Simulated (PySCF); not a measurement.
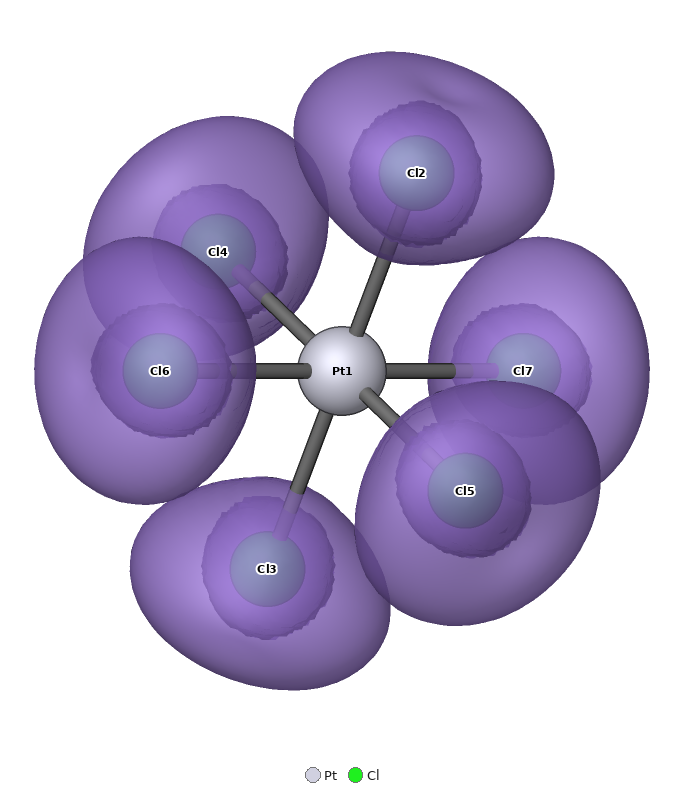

Figure 1: Cl6Pt (SMILES [Cl][Pt-2]([Cl])([Cl])([Cl])([Cl])[Cl]) (charge −2). Isosurface of the electron localisation function at 0.75 (purple), seen at a tilt. Only the valence region is drawn (cores and ρ < 0.01 e/Å³ removed).

Geometry: PBE0-D3(BJ)/def2-SVP.

Method: PySCF 2.14.0, KT2/pcJ-1 Pt:dyall-v2z, SCF density, gas phase, X2C.

```csv
atom,x (Å),y (Å),z (Å)
Pt,0.0129,-0.0148,-0.0095
Cl,-0.0037,-0.0290,2.3505
Cl,0.0265,-0.0015,-2.3693
Cl,2.3731,0.0134,0.0032
Cl,-2.3473,-0.0402,-0.0255
Cl,-0.0022,2.3455,-0.0010
Cl,0.0326,-2.3754,-0.0169
```

Where are the electrons localised?

Answer. The surface consists of six regions wrapped around Cl (the valence shell of each). Along the contacts the grid gives the following. Pt–Cl (2.36 Å): the ELF peaks at about 0.80 in the valence shell of Cl, 0.8 Å from its nucleus, and is about 0.35 at the midpoint.

The KT2/pcJ-1 Pt:dyall-v2z NMR shielding run behind this (7 atoms in its input) took 8.7 min of wall time on one thread of Arm Neoverse N1, with a peak memory of 2.2 GiB. The host was shared with other jobs, which can slow a run.
